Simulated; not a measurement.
# Geometry relaxation of LuCo2Si2

System: LuCo2Si2 (I4/mmm, 5 atoms in the cell).
Method: DFT PBE, scalar-relativistic, plane waves, PAW, no spin polarisation.

The structure was built on a prototype by a generator; it need not be a known phase. It belongs to a series of runs on one base structure; here: La -> Lu on all its sites, cell and atoms relaxed.

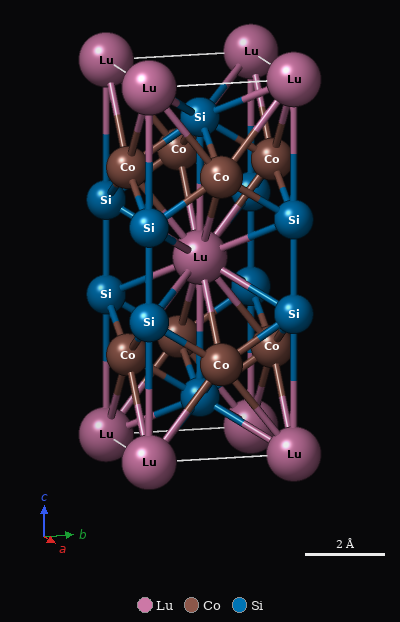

Fig. 1: The structure as given in the input (ball-and-stick view of the cell 2 times as large as that of the calculation, set on its symmetry axes, seen slightly off an axis). An atom can appear more than once, as a periodic image.

Input:
```yaml
crystal:
  lattice:
    - [-1.9150700604, 1.9150700604, 4.8454292351]
    - [1.9150700604, -1.9150700604, 4.8454292351]
    - [1.9150700604, 1.9150700604, -4.8454292351]
  atoms:
    - { symbol: Lu, position: [0.0, 0.0, 0.0] }
    - { symbol: Co, position: [0.75, 0.25, 0.5] }
    - { symbol: Co, position: [0.25, 0.75, 0.5] }
    - { symbol: Si, position: [0.373893886, 0.373893886, 0.0] }
    - { symbol: Si, position: [0.626106114, 0.626106114, 0.0] }
basis:
  ecutwfc: 420
kpoints:
  mp_grid: { grid: [12, 12, 12] }
hamiltonian:
  xc: pbe
scf:
  occupations: { method: gaussian, width: 0.05 }
output:
  forces: true
  stress: true
  eigenvalues: true
relax:
  adjacent_minimum: "off"
  f_tol: 0.01
  max_steps: 50
  cell: { stress_tol: 0.1 }
```

Run as:
```bash
dft run input.yaml --threads 8 --pin off --max-ram 14336MiB --backend cpu --events-out ev --progress --plain --runs-dir out
```

The program's output:
```
basis.fft_grid_basis auto: the FFT boxes are laid along the combinations [[1, 0, 1], [0, 1, 1], [0, 0, 1]] of the cell's own vectors, 3.830, 3.830 and 5.551 Å long. The dense box has 27×27×40 points. Along the cell's own vectors, as sized, it would have 40×40×40, 2.19 times as many. Of the 16 symmetry operations that the crystal satisfies within crystal.symmetry.tolerance (time reversal apart; of a slab, those that keep its plane) the dense box along the cell's own vectors carries 16, and the one as laid loses 12 of those. basis.fft_grid_basis: typed keeps the cell's own vectors: state it where this run's energies or levels are differenced outside the engine with another run's, or held beside a run that keeps those vectors.
Engine: dft, aarch64-unknown-linux-gnu
Pseudopotentials: kind: paw
Pseudopotential: Lu, paw, valence charge 25, recommended cutoff 420 eV (normal), Lu.paw
Pseudopotential: Co, paw, valence charge 17, recommended cutoff 420 eV (normal), Co.paw
Pseudopotential: Si, paw, valence charge 4, recommended cutoff 420 eV (normal), Si.paw
Functional definition: PBE
  parameter kappa = 0.804
  parameter beta = 0.06672455060314922
  exchange = pbe_x(kappa = kappa, mu = beta*pi^2/3)
  correlation = pbe_c(beta = beta)
Crystal: 5 atoms, lattice volume = 71.082 Å³
Basis set: ecut = 420 eV, 1397 PW (Γ), FFT grids on a1+a3, a2+a3, a3, exchange–correlation on 54×54×80 points (8 copies of the dense FFT grid, shifted against one another)
Bands: 41, of which v1, the nominal top of the filled ones, is band 34 counted from 1 (33 counted from 0)
Symmetry: 16 space group operations
Space group: I4/mmm (ITA 139), of the structure as read, at distance tolerance 4.1e-5 Å
k-points: 163 of 1728
Non-local potential: Lu, projectors of the file, l = 0: 3, l = 1: 2, l = 2: 2, l = 3: 3
Non-local potential: Co, projectors of the file, l = 0: 3, l = 1: 2, l = 2: 3, l = 3: 1
Non-local potential: Si, projectors of the file, l = 0: 2, l = 1: 2, l = 2: 2
PAW form: soft (Blöchl's): semilocal exchange-correlation on the pseudo side does not see the compensation charge
PAW one-centre angular grid: Lu, 590 points (default); XC on 64 Gauss nodes
PAW one-centre angular grid: Co, 590 points (default); XC on 64 Gauss nodes
PAW one-centre angular grid: Si, 110 points (default); XC on 64 Gauss nodes
Initial density: superposition of atomic densities (neutral atoms: chi_scale 0, normalization atom), corrected by the library's trained network
Initial wavefunctions: pseudopotential atomic-orbital guess
Functional: x = pbe(κ = 0.804, μ = 0.2195149727645171), c = pbe(β = 0.06672455060314922)
SCF iter   1: F=—  HF=-26260.397071 eV  |F-HF|=—  |Δ(HF+E_count)|=         —  Δρ=3.42e-3  dr2=5.52e-3  ethr=1.77e-3  ⟨swp⟩=7.0  Hψ=32324  notcnv=0  defer=28
preconditioner: auto → Kerker (q_TF=auto, 2.702 Å⁻¹)  [metal: Δε(μ)=0.009 eV  Ē_g=9.669 eV  σ=0.050 eV  W_gap=0.10  n_scr=32 (ndim 8)  ℏωp=30.8 eV  f_vac=0.000  D(μ)=1.86/eV (n_scr^D=10)]
SCF iter   2: F=—  HF=-26260.392084 eV  |F-HF|=—  |Δ(HF+E_count)|=   4.99e-3  Δρ=1.56e-3  dr2=2.36e-3  ethr=8.23e-6  ⟨swp⟩=2.9  Hψ=15196  notcnv=0  defer=202
SCF iter   3: F=—  HF=-26260.391678 eV  |F-HF|=—  |Δ(HF+E_count)|=   4.06e-4  Δρ=4.70e-4  dr2=4.13e-4  ethr=3.52e-6  ⟨swp⟩=2.1  Hψ=9100  notcnv=0  defer=202
SCF iter   4: F=—  HF=-26260.391651 eV  |F-HF|=—  |Δ(HF+E_count)|=   2.70e-5  Δρ=3.69e-4  dr2=1.33e-4  ethr=6.17e-7  ⟨swp⟩=3.0  Hψ=11806  notcnv=0  defer=202
SCF iter   5: F=—  HF=-26260.391545 eV  |F-HF|=—  |Δ(HF+E_count)|=   1.07e-4  Δρ=1.39e-4  dr2=1.33e-5  ethr=1.98e-7  ⟨swp⟩=3.1  Hψ=12746  notcnv=0  defer=202
SCF iter   6: F=—  HF=-26260.391535 eV  |F-HF|=—  |Δ(HF+E_count)|=   9.26e-6  Δρ=5.01e-5  dr2=1.60e-6  ethr=1.99e-8  ⟨swp⟩=2.2  Hψ=11269  notcnv=0  defer=202
SCF iter   7: F=—  HF=-26260.391535 eV  |F-HF|=—  |Δ(HF+E_count)|=   3.30e-7  Δρ=1.65e-5  dr2=1.55e-7  ethr=2.39e-9  ⟨swp⟩=2.3  Hψ=11353  notcnv=0  defer=202
SCF iter   8: F=-26260.391535 eV  HF=-26260.391535 eV  |F-HF|=1.19e-8  |Δ(HF+E_count)|=   1.03e-8  Δρ=4.18e-6  dr2=1.56e-8  ethr=1.49e-10  ⟨swp⟩=11.7  Hψ=41529  notcnv=0
SCF 1 converged in 8 iterations: F = -26260.391535 eV  dr2 = 1.56e-8
  greatest PAW one-centre occupation: 1.000 electrons in one spin orbital (limit 2), on the Co atom at site 2 (counted from 0), in its partial waves of l = 0
relax step   1: F+E_penalty+E_count = -26260.39153490 eV  Δ(F+E_penalty+E_count) = +0.000e0 eV  max|allowed force component| = 8.039e-3 eV/Å  Δτ_max = 0.0000 Å  P = -0.069 GPa  Ω = 71.082 Å³  (8 SCF iters, dr2 threshold 1.00e-7 eV, accepted)
Initial density: handed on by an earlier stage of this run
Initial wavefunctions: pseudopotential atomic-orbital guess (no wavefunctions were taken with the density)
iter 1 solved again at ethr=1.02e-7 eV; its pass at ethr=3.10e-3 eV (dr2=6.86e-5 eV) is discarded
SCF iter   1: F=—  HF=-26260.391546 eV  |F-HF|=—  |Δ(HF+E_count)|=         —  Δρ=5.13e-6  dr2=1.87e-8  ethr=1.02e-7  ⟨swp⟩=5.0  Hψ=59097  notcnv=0
eigensolver tolerance schedule: the retry pair's looser diagonalisation over-reported the residual by 3669.39 of it (diagonalisation noise at 0.14 of the residual, at the tolerance the schedule requests for it); recorded, not acted on — ethr = c·dr2/N_el stays at c = 1.0e-1
preconditioner: auto → Kerker (q_TF=auto, 2.702 Å⁻¹)  [metal: Δε(μ)=0.006 eV  Ē_g=9.671 eV  σ=0.050 eV  W_gap=0.07  n_scr=32 (ndim 8)  ℏωp=30.8 eV  f_vac=0.000  D(μ)=1.99/eV (n_scr^D=10)]
SCF iter   2: F=—  HF=-26260.391535 eV  |F-HF|=—  |Δ(HF+E_count)|=   1.09e-5  Δρ=3.41e-6  dr2=9.84e-9  ethr=2.79e-11  ⟨swp⟩=4.1  Hψ=20139  notcnv=0
SCF iter   3: F=—  HF=-26260.391535 eV  |F-HF|=—  |Δ(HF+E_count)|=   1.06e-9  Δρ=1.52e-6  dr2=2.58e-9  ethr=1.47e-11  ⟨swp⟩=2.4  Hψ=9645  notcnv=0
SCF iter   4: F=—  HF=-26260.391535 eV  |F-HF|=—  |Δ(HF+E_count)|=  6.55e-11  Δρ=6.90e-7  dr2=2.85e-10  ethr=3.86e-12  ⟨swp⟩=2.0  Hψ=11341  notcnv=0
SCF iter   5: F=—  HF=-26260.391535 eV  |F-HF|=—  |Δ(HF+E_count)|=  1.16e-10  Δρ=6.98e-7  dr2=2.37e-10  ethr=1.00e-12  ⟨swp⟩=3.0  Hψ=13040  notcnv=0
SCF iter   6: F=-26260.391535 eV  HF=-26260.391535 eV  |F-HF|=1.02e-10  |Δ(HF+E_count)|=  1.46e-10  Δρ=2.92e-7  dr2=5.11e-11  ethr=1.00e-12  ⟨swp⟩=7.0  Hψ=34302  notcnv=0
SCF 2 converged in 6 iterations: F = -26260.391535 eV  dr2 = 5.11e-11
relax step   2: F+E_penalty+E_count = -26260.39153490 eV  Δ(F+E_penalty+E_count) = -6.788e-9 eV  max|allowed force component| = 8.012e-3 eV/Å  Δτ_max = 0.0000 Å  P = -0.069 GPa  Ω = 71.082 Å³  stress off target by 8.51e-2 GPa  SCF on the basis re-selected at this cell (its energy is not comparable with the rows above)  (6 SCF iters)
```

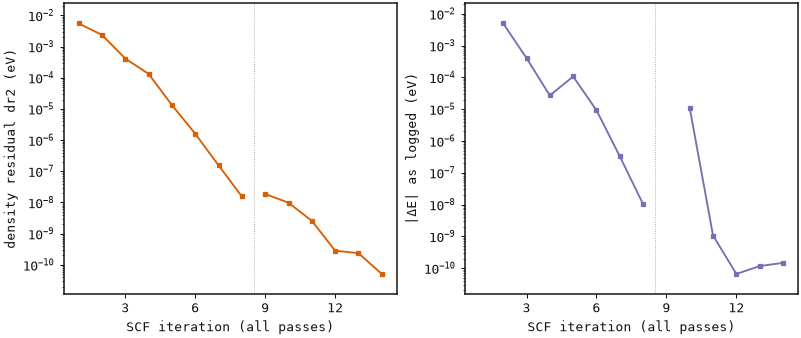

Fig. 2: Convergence of the self-consistent field: density residual dr2 and size of the energy change against the SCF iteration. The dotted lines part the SCF passes of the relaxation: geometry steps, rejected trials and re-solves on a re-selected basis. The passes take 8 and 6 iterations.

```
basis re-selected at this cell: Δ(F+E_penalty+E_count) = -6.788e-9 eV, ΔP = -0.000 GPa vs the last step (what re-selecting the basis moved, of the pressure what is left beyond the Pulay correction that the steps carried, after the strain that the cell walked since its last selection, with what the two solves' SCF thresholds leave and, on support functions, any second-order correction that the steps lacked; it is no measure of the basis error at this ecutwfc). This SCF's stress stands 8.51e-2 GPa from its target on what of the cell is left free (relax.cell.stress_tol is 1.00e-1 GPa) and its largest allowed force component is 8.01e-3 eV/Å (relax.f_tol is 1.00e-2 eV/Å): within both
SCF converged after 6 iterations
Free energy (F): -26260.391535 eV
Harris-Foulkes:  -26260.391535 eV  (|F-HF|=1.02e-10)
Internal energy: -26260.389051 eV  (E = F + TS)
E sigma→0 (E₀):  -26260.390293 eV
Entropy (-TS):   -0.002484 eV (-0.497 meV/atom)
Fermi energy:    15.522618 eV
--- Per-component energies (eV) ---
  E_band       = -469.815456
  E_kinetic    = 1421.530829
  E_local      = -13809.121880  (includes V_loc(G=0)·N_el)
  E_nonlocal   = 1533.373069
  E_hartree    = 5893.309508
  E_xc         = -653.121664
  E_vxc        = -770.986958  (∫ρ·V_xc dr)
  E_paw        = -11430.416975  (= ΣΔE_a)
  E_vpaw       = -631.230594  (= ΣTr[D̂ρ^β])
  E_aug_tail   = 0.000214  (compensation charges beyond the density's cutoff)
  E_ewald      = -9215.942152
  E_smearing   = -0.002484  (= −TS)
  E_closure    = 0.000000  (closes the sum)
  Σ components = -26260.391535   (vs F -26260.391535, Δ=0.00e0)
--- Forces (eV/Å), atoms counted from 1 ---
  atom   1  Lu     0.00000000     0.00000000     0.00000000
  atom   2  Co     0.00000000     0.00000000     0.00000000
  atom   3  Co     0.00000000     0.00000000     0.00000000
  atom   4  Si     0.00000000    -0.00000000    -0.00801208
  atom   5  Si    -0.00000000     0.00000000     0.00801208
  max |Σ_I F_I| component: 1.26e-29 eV/Å
--- Stress (GPa, compression-positive) ---
       -0.085123      -0.000000       0.000000
       -0.000000      -0.085123      -0.000000
        0.000000       0.000000      -0.035674
  P = ⅓ Tr σ = -0.0686 GPa (-0.686 kbar)
--- Band table (eV; the first three rows and the last of 163) ---
  k-point 0: bands = ["-79.3586", "-79.3464", "-42.7346", "-42.7346", "-42.6679", "-42.6679", "-42.5673", "-42.5530", "-40.2945", "-10.9946", "-10.9946", "-10.9748", "4.1221", "8.6967", "9.5462", "10.8506", "10.8506", "10.8791", "10.9087", "10.9092", "10.9092", "10.9628", "12.2487", "12.2487", "12.5318", "12.6217", "13.5614", "13.5614", "14.2274", "14.2670", "14.6645", "14.7780", "14.7780", "15.0569", "15.4221", "17.8177", "17.8177", "18.9321", "19.9403", "20.3136", "20.6901"]
  k-point 1: bands = ["-79.3582", "-79.3468", "-42.7351", "-42.7298", "-42.6729", "-42.6675", "-42.5668", "-42.5535", "-40.2942", "-11.0025", "-11.0010", "-10.9732", "4.2674", "8.6780", "9.6722", "10.8428", "10.8565", "10.8788", "10.9043", "10.9099", "10.9125", "10.9584", "12.0024", "12.2477", "12.6212", "12.6338", "13.1943", "13.6685", "14.1877", "14.2772", "14.5953", "14.6381", "14.7226", "14.9993", "15.6076", "16.8929", "18.1418", "19.3564", "20.4061", "20.5288", "20.7679"]
  k-point 2: bands = ["-79.3571", "-79.3479", "-42.7366", "-42.7164", "-42.6867", "-42.6663", "-42.5654", "-42.5548", "-40.2933", "-11.0231", "-11.0186", "-10.9689", "4.6780", "8.6419", "9.9744", "10.8212", "10.8704", "10.8770", "10.8937", "10.9115", "10.9267", "10.9526", "11.5241", "12.2543", "12.3782", "12.7096", "12.7515", "13.8361", "14.1209", "14.2175", "14.4437", "14.4651", "14.5792", "14.8820", "15.7955", "16.0444", "18.9573", "19.5963", "20.0095", "20.4953", "21.4811"]
  k-point 162: bands = ["-79.3586", "-79.3464", "-42.7346", "-42.7346", "-42.6679", "-42.6679", "-42.5676", "-42.5530", "-40.2941", "-10.9944", "-10.9944", "-10.9834", "5.5149", "5.8023", "10.7361", "10.8560", "10.8560", "10.8747", "10.8973", "10.8980", "10.9179", "10.9179", "12.1774", "12.1774", "12.5925", "12.9517", "13.1257", "13.3224", "13.3224", "14.7482", "15.1620", "15.1620", "15.4143", "15.4221", "16.5453", "18.7226", "18.8854", "18.8854", "19.7733", "19.7738", "20.4935"]
--- Relaxed structure (1 steps of the walk, 1 accepted, 1 SCFs on fresh bases) ---
  F+E_penalty+E_count = -26260.39153490 eV   max|allowed force component| = 8.012e-3 eV/Å   (the final SCF, on the basis selected at the relaxed cell)
  cell:  # Å, volume = 71.0823 Å³
    - [-1.9150700604, 1.9150700604, 4.8454292351]
    - [1.9150700604, -1.9150700604, 4.8454292351]
    - [1.9150700604, 1.9150700604, -4.8454292351]
  atoms:
    - { symbol: Lu, position: [0.0, 0.0, 0.0] }
    - { symbol: Co, position: [0.75, 0.24999999999999994, 0.49999999999999994] }
    - { symbol: Co, position: [0.24999999999999994, 0.75, 0.49999999999999994] }
    - { symbol: Si, position: [0.37389388599999995, 0.37389388599999995, 0.0] }
    - { symbol: Si, position: [0.6261061139999999, 0.6261061139999999, 0.0] }
```

Trajectory as extended XYZ (Å, eV, eV/Å), 2 frames, from step=1 to step=2:
```
5
Lattice="-1.9151 1.9151 4.8454 1.9151 -1.9151 4.8454 1.9151 1.9151 -4.8454" Properties=species:S:1:pos:R:3:forces:R:3 step=1 energy=-26260.39153 pressure_GPa=-0.07
Lu    0.0000    0.0000    0.0000    0.0000   0.0000   0.0000
Co    0.0000    1.9151    2.4227    0.0000   0.0000   0.0000
Co    1.9151    0.0000    2.4227    0.0000   0.0000   0.0000
Si    0.0000    0.0000    3.6234    0.0000   0.0000  -0.0080
Si    0.0000    0.0000    6.0675    0.0000   0.0000   0.0080
5
Lattice="-1.9151 1.9151 4.8454 1.9151 -1.9151 4.8454 1.9151 1.9151 -4.8454" Properties=species:S:1:pos:R:3:forces:R:3 step=2 energy=-26260.39153 pressure_GPa=-0.07
Lu    0.0000    0.0000    0.0000    0.0000   0.0000   0.0000
Co    0.0000    1.9151    2.4227    0.0000   0.0000   0.0000
Co    1.9151    0.0000    2.4227    0.0000   0.0000   0.0000
Si    0.0000    0.0000    3.6234    0.0000   0.0000  -0.0080
Si    0.0000    0.0000    6.0675    0.0000   0.0000   0.0080
```

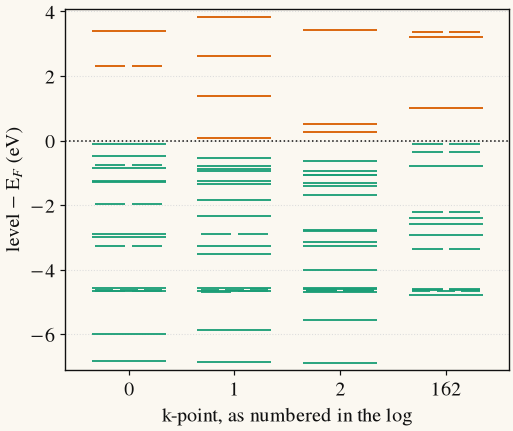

Fig. 3: Kohn–Sham levels near the Fermi level (dotted) at the few k-points that the log prints; levels within 0.02 eV of each other stand side by side. The system is metallic on the full mesh.

Results in brief:

| quantity | value |
| --- | --- |
| outcome | converged |
| space group (tolerance 0.01 Å) | I4/mmm (139) |
| electrons treated | 67 |
| free energy | −26260.3915 eV |
| Fermi energy | 15.523 eV |
| gap on the k-point mesh | none (metallic) |
| pressure | −0.07 GPa |
| final volume | 71.08 Å³ |
| largest force (length of the vector) at the end | 0.008 eV/Å |
| final cell | a = 5.551 Å, b = 5.551 Å, c = 5.551 Å, α = 139.64°, β = 139.64°, γ = 58.41° |
| hardware | 8 threads of Arm Neoverse V2, 24 GiB of memory available, shared host |
| wall time | 7.9 s (CPU time 59 s) |
| peak memory | 0.74 GiB |

Remarks:

The run has no spin polarisation, so a magnetic state may lie lower.
